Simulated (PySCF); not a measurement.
**Run report: C4H10O3S, spin–spin coupling calculation**

- system: C4H10O3S, SMILES CC(C)(C)S(=O)(=O)O
- method: wB97X/def2-SVP indirect spin-spin coupling, non-relativistic, gas phase (PySCF 2.14.0)

The geometry comes from this level: GFN2-xTB.

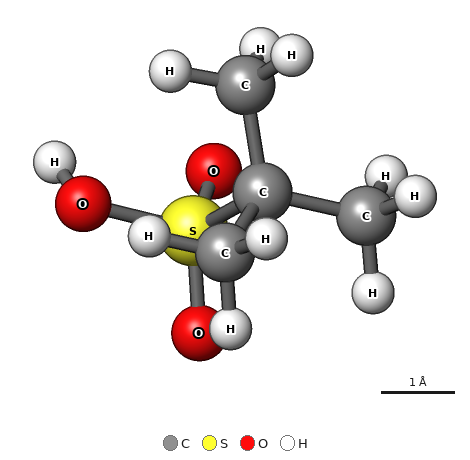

**Figure 1.** The structure as given in the input (ball-and-stick view, seen at a tilt). Bond lengths as drawn: C–C 1.51 to 1.52 Å, C–H 1.09 Å, C–S 1.83 Å, H–O 0.96 Å and O–S 1.43 to 1.63 Å.

## Summary

- outcome: converged
- total energy: −781.744820 hartree
- HOMO: −10.97 eV
- LUMO: 3.27 eV
- dipole moment: 3.69 D
- hardware: 1 CPU thread, shared host
- wall time: 49 s
- peak memory: 0.89 GiB

## Remarks

Settings chosen away from the usual ones: wB97X/def2-SVP.

## The input
```
{"job": {"kind": "j", "xc": "wB97X", "basis": "def2-SVP"}, "charge": 0, "multiplicity": 1}
C     -0.047625     0.484063     1.475179
C     -0.296007     0.169003     0.016222
C     -1.644986    -0.483886    -0.218325
C     -0.026635     1.328087    -0.917533
S      0.904473    -1.126321    -0.450678
O      0.860955    -2.229930     0.465468
O      0.806746    -1.408064    -1.846983
O      2.324118    -0.373076    -0.177964
H     -0.813625     1.157244     1.856901
H     -0.067965    -0.437478     2.052706
H      0.924244     0.955096     1.601626
H     -2.456073     0.201435     0.022104
H     -1.730525    -0.785330    -1.259594
H     -1.734506    -1.372550     0.402561
H     -0.752402     2.125466    -0.766186
H      0.973040     1.719766    -0.746497
H     -0.084607     0.980989    -1.946305
H      2.852621    -0.898196     0.425641
```

The first line tells a small driver script what to run in PySCF; the rest is the geometry in Å.

Run as:
```bash
OMP_NUM_THREADS=1 python <driver script> task.json out
```

## Log
```
coarse grid: 15432 points
cycle   1  E = -781.3265131888  dE =  2.150e+00  |g| = 1.241e+00  |ddm| = 4.438e+00
cycle   2  E = -781.2074772404  dE =  1.190e-01  |g| = 1.538e+00  |ddm| = 2.476e+00
cycle   3  E = -781.6265350653  dE = -4.191e-01  |g| = 1.149e-01  |ddm| = 1.368e+00
cycle   4  E = -781.6285963392  dE = -2.061e-03  |g| = 5.902e-02  |ddm| = 1.494e-01
cycle   5  E = -781.6292321867  dE = -6.358e-04  |g| = 1.044e-02  |ddm| = 5.492e-02
cycle   6  E = -781.6292555816  dE = -2.339e-05  |g| = 3.158e-03  |ddm| = 1.518e-02
cycle   7  E = -781.6292580771  dE = -2.496e-06  |g| = 9.169e-04  |ddm| = 4.584e-03
final grid: 143928 points
cycle   8  E = -781.7448170469  dE = -7.281e-05  |g| = 3.373e-03  |ddm| = 2.834e-02
cycle   9  E = -781.7448188742  dE = -1.827e-06  |g| = 2.658e-03  |ddm| = 7.057e-03
cycle  10  E = -781.7448200768  dE = -1.203e-06  |g| = 6.586e-04  |ddm| = 2.447e-03
cycle  11  E = -781.7448201666  dE = -8.983e-08  |g| = 3.075e-04  |ddm| = 9.793e-04
cycle  12  E = -781.7448201861  dE = -1.950e-08  |g| = 7.155e-05  |ddm| = 3.687e-04
cycle  13  E = -781.7448201873  dE = -1.243e-09  |g| = 2.469e-05  |ddm| = 1.069e-04
cycle  14  E = -781.7448201876  dE = -2.319e-10  |g| = 3.889e-06  |ddm| = 5.505e-05
```

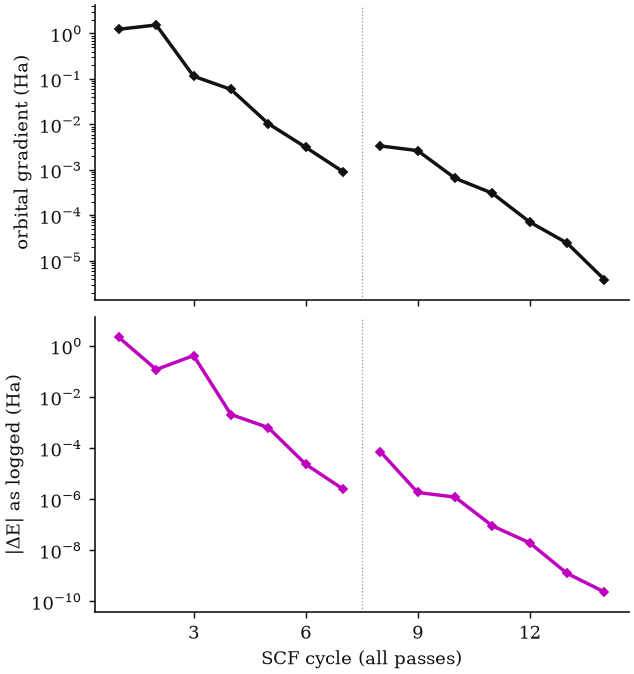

**Figure 2.** Convergence of the self-consistent field: orbital gradient and size of the energy change against the SCF cycle. The dotted line marks the change from a coarse to the final integration grid. The first 7 cycles use a coarse grid, the final grid takes over at cycle 8, and the field converges after 14 cycles in all.

```
converged SCF energy = -781.7448201876

Indirect spin-spin couplings (Hz)
  i      j    bonds     total        FC       PSO       DSO        SD
  0 C    1 C    1     77.651    77.952    -0.613     0.312         -
  0 C    2 C    2      0.632     0.736    -0.136     0.033         -
  0 C    3 C    2      0.395     0.509    -0.144     0.030         -
  0 C    4 S    2     -0.947    -0.925    -0.047     0.025         -
  0 C    5 O    3     -1.328    -1.343     0.027    -0.012         -
  0 C    6 O    3     -0.175    -0.141    -0.106     0.072         -
  0 C    7 O    3     -0.019    -0.025     0.026    -0.021         -
  0 C    8 H    1    155.622   154.024     0.741     0.856         -
  0 C    9 H    1    151.687   150.126     0.621     0.941         -
  0 C   10 H    1    151.485   149.887     0.666     0.932         -
  0 C   11 H    3      2.048     1.993     0.009     0.047         -
  0 C   12 H    3      9.001     9.118     0.275    -0.392         -
  0 C   13 H    3      2.243     2.151    -0.051     0.143         -
  0 C   14 H    3      1.582     1.542     0.010     0.029         -
  0 C   15 H    3      2.546     2.463    -0.060     0.143         -
  0 C   16 H    3      8.691     8.814     0.265    -0.388         -
  1 C    2 C    1     75.588    75.797    -0.520     0.311         -
  1 C    3 C    1     76.529    76.785    -0.568     0.312         -
  1 C    4 S    1     12.956    13.719    -0.859     0.096         -
  1 C    5 O    2     -1.812    -2.387     0.559     0.016         -
  1 C    6 O    2     -2.019    -2.732     0.699     0.014         -
  1 C    7 O    2    -10.311   -10.553     0.263    -0.021         -
  1 C    8 H    2     -3.602    -3.821     0.085     0.135         -
  1 C    9 H    2     -6.814    -6.964    -0.059     0.209         -
  1 C   10 H    2     -6.137    -6.253    -0.069     0.185         -
  1 C   11 H    2     -3.645    -3.864     0.091     0.128         -
  1 C   12 H    2     -6.294    -6.430    -0.059     0.195         -
  1 C   13 H    2     -6.194    -6.319    -0.070     0.195         -
  1 C   14 H    2     -3.707    -3.921     0.085     0.129         -
  1 C   15 H    2     -6.213    -6.322    -0.085     0.195         -
  1 C   16 H    2     -6.648    -6.802    -0.057     0.210         -
  1 C   17 H    3      0.855     1.115     0.180    -0.440         -
  2 C    3 C    2      0.138     0.244    -0.137     0.032         -
  2 C    4 S    2     -0.351    -0.312    -0.066     0.027         -
  2 C    5 O    3     -0.529    -0.549     0.022    -0.002         -
  2 C    6 O    3     -0.812    -0.821     0.015    -0.005         -
  2 C    7 O    3     -0.145    -0.091    -0.110     0.055         -
  2 C    8 H    3      2.744     2.673    -0.015     0.086         -
  2 C    9 H    3      1.695     1.614    -0.036     0.117         -
  2 C   10 H    3      8.584     8.705     0.270    -0.391         -
  2 C   11 H    1    158.853   157.290     0.712     0.851         -
  2 C   12 H    1    151.365   149.807     0.636     0.923         -
  2 C   13 H    1    150.374   148.795     0.657     0.922         -
  2 C   14 H    3      2.516     2.456    -0.002     0.063         -
  2 C   15 H    3      8.966     9.088     0.270    -0.391         -
  2 C   16 H    3      1.983     1.897    -0.044     0.130         -
  3 C    4 S    2     -1.115    -1.092    -0.048     0.026         -
  3 C    5 O    3     -0.166    -0.140    -0.098     0.072         -
  3 C    6 O    3     -1.498    -1.520     0.035    -0.013         -
  3 C    7 O    3     -1.506    -1.488     0.008    -0.026         -
  3 C    8 H    3      1.353     1.316     0.023     0.013         -
  3 C    9 H    3      8.412     8.537     0.261    -0.386         -
  3 C   10 H    3      2.725     2.632    -0.067     0.160         -
  3 C   11 H    3      2.174     2.119     0.011     0.044         -
  3 C   12 H    3      2.179     2.087    -0.048     0.140         -
  3 C   13 H    3      8.992     9.113     0.271    -0.393         -
  3 C   14 H    1    156.549   154.947     0.743     0.860         -
  3 C   15 H    1    152.047   150.464     0.644     0.939         -
  3 C   16 H    1    152.233   150.685     0.606     0.942         -
  3 C   17 H    4      0.316     0.473     0.319    -0.477         -
  4 S    8 H    3      7.175     7.155     0.096    -0.076         -
  4 S    9 H    3      1.672     1.657    -0.077     0.092         -
  4 S   10 H    3      0.823     0.766    -0.008     0.065         -
  4 S   11 H    3      7.235     7.211     0.100    -0.076         -
  4 S   12 H    3      1.164     1.122    -0.049     0.091         -
  4 S   13 H    3      1.245     1.186    -0.033     0.092         -
  4 S   14 H    3      7.060     7.043     0.093    -0.076         -
  4 S   15 H    3      1.014     0.957    -0.021     0.078         -
  4 S   16 H    3      1.381     1.382    -0.092     0.091         -
  4 S   17 H    2     -0.429    -0.140    -0.247    -0.042         -
  5 O    8 H    4     -0.197    -0.227    -0.123     0.153         -
  5 O    9 H    4     -0.525    -0.342     0.106    -0.289         -
  5 O   13 H    4     -0.520    -0.367     0.076    -0.228         -
  5 O   14 H    4     -0.687    -0.826    -0.116     0.255         -
  5 O   15 H    4      0.223    -0.007    -0.037     0.267         -
  5 O   16 H    4      0.281     0.003    -0.019     0.298         -
  5 O   17 H    3      0.570     0.278     0.453    -0.160         -
  6 O    8 H    4     -0.716    -0.844    -0.124     0.252         -
  6 O    9 H    4      0.243    -0.034    -0.018     0.295         -
  6 O   10 H    4      0.210    -0.001    -0.055     0.266         -
  6 O   11 H    4     -0.253    -0.288    -0.133     0.167         -
  6 O   12 H    4     -0.579    -0.419     0.085    -0.245         -
  6 O   14 H    4     -0.240    -0.271    -0.126     0.157         -
  6 O   16 H    4     -0.513    -0.339     0.118    -0.292         -
  6 O   17 H    3     -0.411    -0.525    -0.295     0.409         -
  7 O    8 H    4     -0.208    -0.242    -0.111     0.145         -
  7 O   10 H    4     -0.358    -0.286     0.191    -0.262         -
  7 O   11 H    4     -1.917    -1.994    -0.132     0.209         -
  7 O   12 H    4      0.194     0.067    -0.096     0.223         -
  7 O   14 H    4     -0.174    -0.206    -0.100     0.132         -
  7 O   15 H    4     -0.836    -0.738     0.213    -0.311         -
  7 O   17 H    1    -97.447   -88.062    -8.773    -0.612         -
  8 H    9 H    2    -10.079    -9.817     1.768    -2.030         -
  8 H   10 H    2     -9.793    -9.524     1.775    -2.044         -
  8 H   11 H    4      0.530     0.090    -0.841     1.281         -
  8 H   12 H    4     -0.166     0.223     1.053    -1.442         -
  8 H   14 H    4      0.392     0.063    -0.618     0.947         -
  8 H   15 H    4     -0.243    -0.170     0.360    -0.434         -
  8 H   16 H    4     -0.478    -0.074     1.069    -1.473         -
  8 H   17 H    5     -0.199     0.221     0.950    -1.371         -
  9 H   10 H    2     -8.966    -8.839     1.632    -1.759         -
  9 H   11 H    4     -0.267    -0.194     0.378    -0.452         -
  9 H   12 H    4     -0.367     0.012     0.957    -1.336         -
  9 H   13 H    4      0.825     0.114    -1.202     1.914         -
  9 H   14 H    4     -0.406     0.005     1.079    -1.490         -
  9 H   15 H    4     -0.226     0.123     0.913    -1.261         -
  9 H   16 H    4      1.670     2.233     1.225    -1.787         -
  9 H   17 H    5      0.156     0.060    -0.169     0.265         -
 10 H   11 H    4     -0.344     0.033     1.007    -1.384         -
 10 H   12 H    4      1.828     2.375     1.251    -1.798         -
 10 H   13 H    4     -0.210     0.176     1.009    -1.395         -
 10 H   14 H    4     -0.153    -0.133     0.232    -0.252         -
 10 H   15 H    4      0.852     0.099    -1.322     2.075         -
 10 H   17 H    5      0.398     0.075    -0.366     0.690         -
 11 H   12 H    2     -9.863    -9.578     1.801    -2.086         -
 11 H   13 H    2     -9.848    -9.565     1.803    -2.087         -
 11 H   14 H    4      0.505     0.097    -0.773     1.182         -
 11 H   15 H    4     -0.388    -0.004     1.036    -1.420         -
 11 H   16 H    4     -0.239    -0.186     0.342    -0.395         -
 11 H   17 H    5     -0.354     0.318     1.052    -1.724         -
 12 H   13 H    2     -9.375    -9.262     1.640    -1.754         -
 12 H   14 H    4     -0.154    -0.147     0.238    -0.245         -
 12 H   15 H    4     -0.229     0.147     0.988    -1.364         -
 12 H   16 H    4      0.846     0.113    -1.234     1.967         -
 12 H   17 H    5     -0.976     0.002     1.060    -2.037         -
 13 H   14 H    4     -0.304     0.090     1.058    -1.452         -
 13 H   15 H    4      1.742     2.291     1.249    -1.799         -
 13 H   16 H    4     -0.312     0.065     0.959    -1.336         -
 13 H   17 H    5     -0.707     0.007     0.716    -1.431         -
 14 H   15 H    2     -9.609    -9.338     1.793    -2.065         -
 14 H   16 H    2     -9.870    -9.598     1.790    -2.062         -
 14 H   17 H    5     -0.638     0.007     1.253    -1.898         -
 15 H   16 H    2     -9.502    -9.417     1.600    -1.686         -
 15 H   17 H    5     -0.265     0.179     1.018    -1.462         -
 16 H   17 H    5     -0.912    -0.076     1.308    -2.145         -
```

Hardware: one thread of Arm Neoverse V2. The machine was shared with other jobs.
